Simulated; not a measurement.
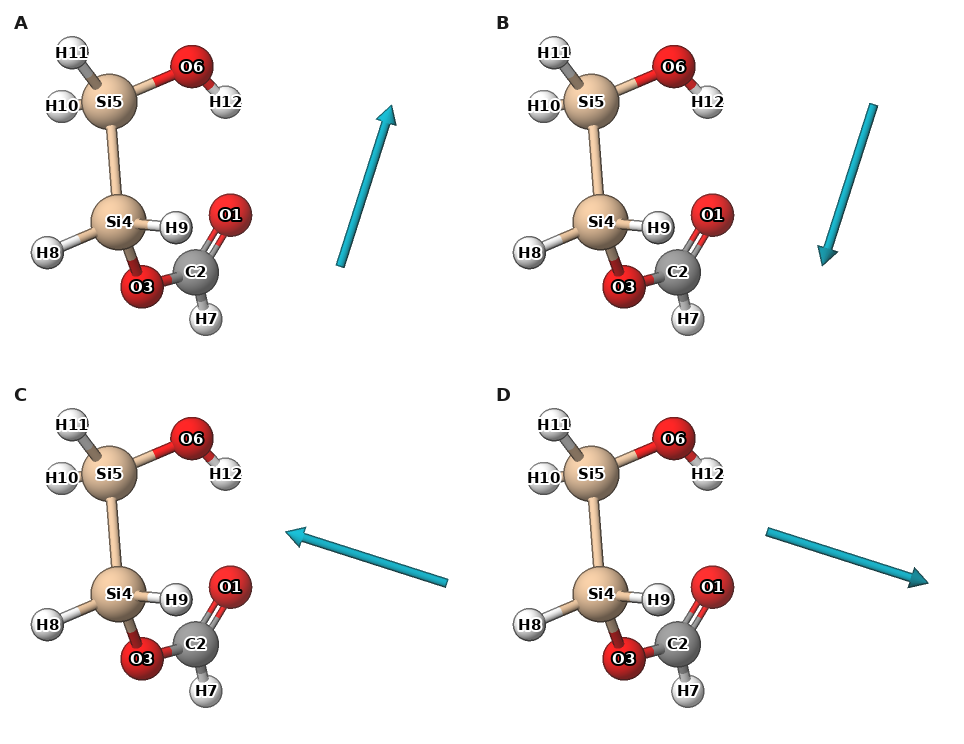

The same molecule four times, each with an arrow. The computed structure is the end point of a PBE0-D4/def2-TZVP optimisation. No frequency run is at hand to confirm it as a minimum. Properties computed with RKS r2SCAN-D4/def2-TZVPP.

> Which arrow points along the dipole moment, from the negative to the positive end?

B. The dipole moment is 2.24 D; it points from the side of O6 to the side of H7 (the outermost atoms at the two ends).

Timing: the r2SCAN-D4/def2-TZVPP single point behind this (12 atoms in its input) took 2.8 s of wall time on one NVIDIA H100 GPU, with 2 threads of AMD EPYC 7R13. The host and GPU were shared, and the program was a development build.
